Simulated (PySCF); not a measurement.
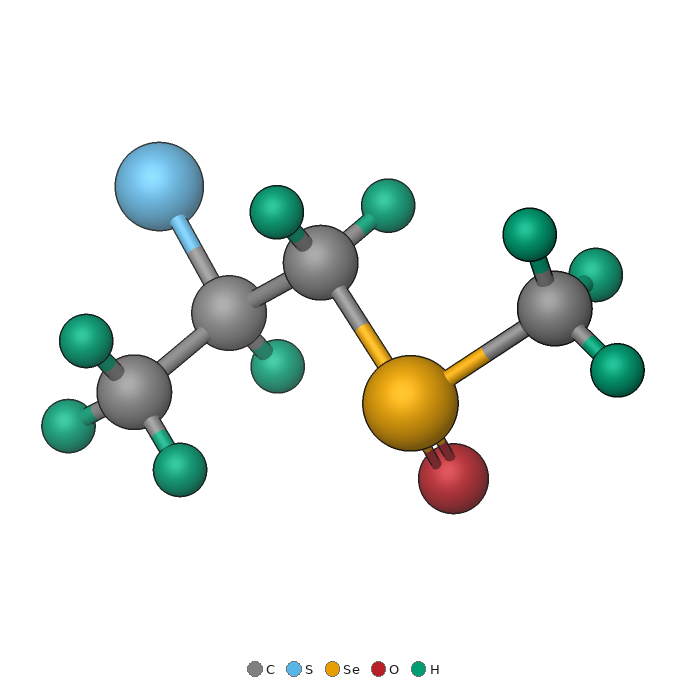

The species is neutral and a spin doublet. The computed structure is the end point of a GFN2-xTB optimisation. No frequency run is at hand to confirm it as a minimum. Level of theory: UKS B3LYP, def2-TZVP-core on Se, pcH-1 on C H O S, non-relativistic (PySCF 2.14.0).

What does the calculation give?

The species is C4H9OSSe (`C[C@@H]([S])C[Se@](C)=O`).
- ⟨S²⟩ of the determinant: 0.753
- isotropic g value: 2.21571

The run warned: orbitally degenerate or nearly so: second-order g, spin-orbit hyperfine and D do not apply.

The geometry is semi-empirical. Around Se such bond lengths and angles can be off by a tenth of an ångström or more and by several degrees, and values that hang on the shape move with them.

Run time: the PySCF run behind this (16 atoms in its input) took 7.5 min of wall time on one thread of Arm Neoverse N1, with a peak memory of 1.5 GiB. The host was shared with other jobs, which can slow a run.
